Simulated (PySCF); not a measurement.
C2H9NOSi (SMILES CCN[SiH2]O)

```xyz
14

C    -1.8447   -0.1900    1.5299
C    -1.0667    0.1542    0.2640
N     0.2913   -0.3261    0.3405
Si    1.6078    0.4034   -0.4889
O     2.9650   -0.3985   -0.0897
H    -1.3424    0.2251    2.4000
H    -2.8520    0.2152    1.4765
H    -1.9106   -1.2695    1.6523
H    -1.5903   -0.2618   -0.6098
H    -1.0238    1.2374    0.1369
H     0.3173   -1.3275    0.4744
H     1.6428    0.2855   -1.9455
H     1.6212    1.7940   -0.0296
H     3.1843   -0.5418    0.8268
```

Geometry: GFN2-xTB.

These are results of wB97X-D/def2-SVPD, SCF density, gas phase (PySCF 2.14.0), not measurements.

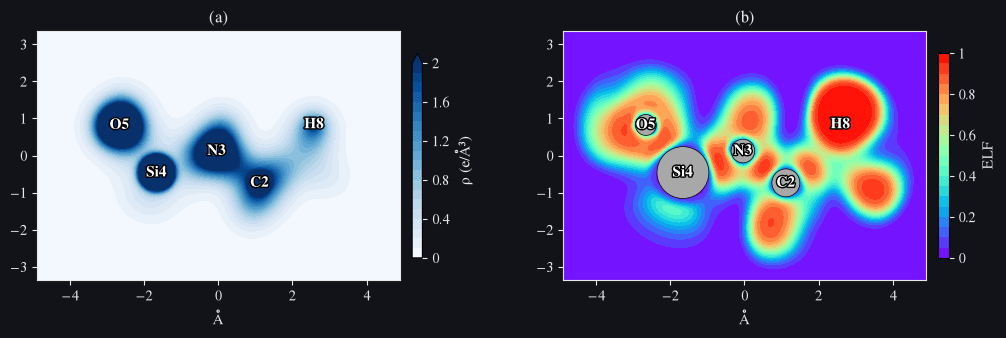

Figure 1. (a) electron density; (b) ELF on the plane of atoms N3, Si4 and O5. Grey discs cover the atomic cores in the ELF map.

Question: What does the map show?

Answer:
- Atoms in the plane: C, N, Si, O and H.
- C–N (1.44 Å): ρ is about 1.9 e/Å³ halfway; the ELF peaks at about 0.95 between the atoms: a shared electron pair.
- Si–O (1.63 Å): ρ at the midpoint is about 1.2 e/Å³; the ELF peaks at about 0.90 between the atoms (a short, strongly polar bond).
- Si–N (1.72 Å): the density is about 1.1 e/Å³ at the midpoint; the ELF peaks at about 0.90 between the atoms; a polar covalent bond.
- The ELF also peaks beside O5, away from the bonds: lone-pair regions.

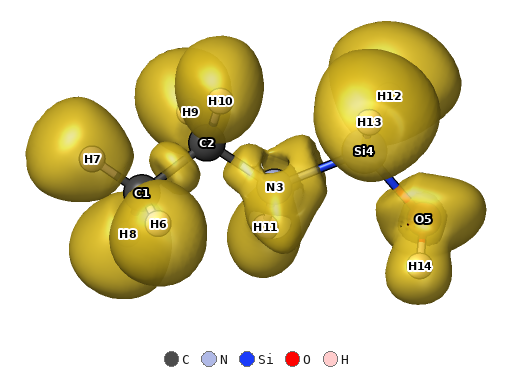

Figure 2. Isosurface of the electron localisation function at 0.75 (yellow), seen across its widest extent. Core shells and regions of very low density are left out.

Question: Where are the electrons localised?

Answer: The surface consists of one region between bonded C–C atoms (shared pairs), seven regions around hydrogen nuclei, one joined region spread over several atoms (H, N), in which their bonds and any lone pairs are merged and one joined region spread over several atoms (H, O), in which their bonds and any lone pairs are merged.


 C–C (1.53 Å): the ELF peaks at about 0.95 between the atoms, as expected for a covalent bond.

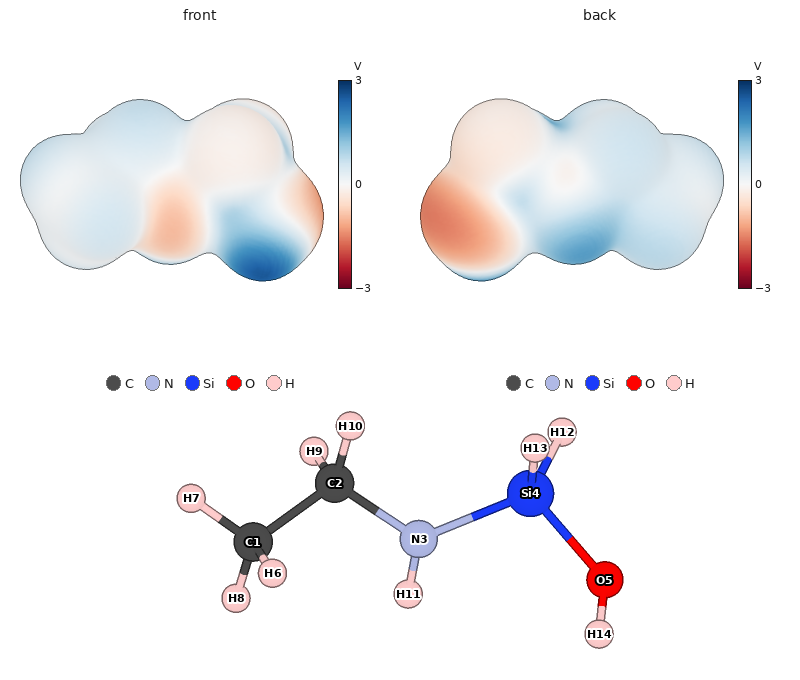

Figure 3. The electrostatic potential painted on the density surface at 0.002 e/bohr³, seen from the front and from behind; red is negative and blue positive. The bare structure is drawn below in the same view.

Question: Which sites attract a positive test charge, and which a negative one?

Answer: A positive charge is drawn to the negative regions and a negative charge to the positive ones. The most negative region (about −1.5 V) lies over O5, the most positive (about +2.4 V) over H14. O5 is a likely acceptor of a hydrogen bond.

The TDDFT wB97X-D/def2-SVPD run behind this (14 atoms in its input) took 91 s of wall time on one thread of Intel Xeon at 2.5 GHz, with a peak memory of 0.79 GiB. The host was shared with other jobs.
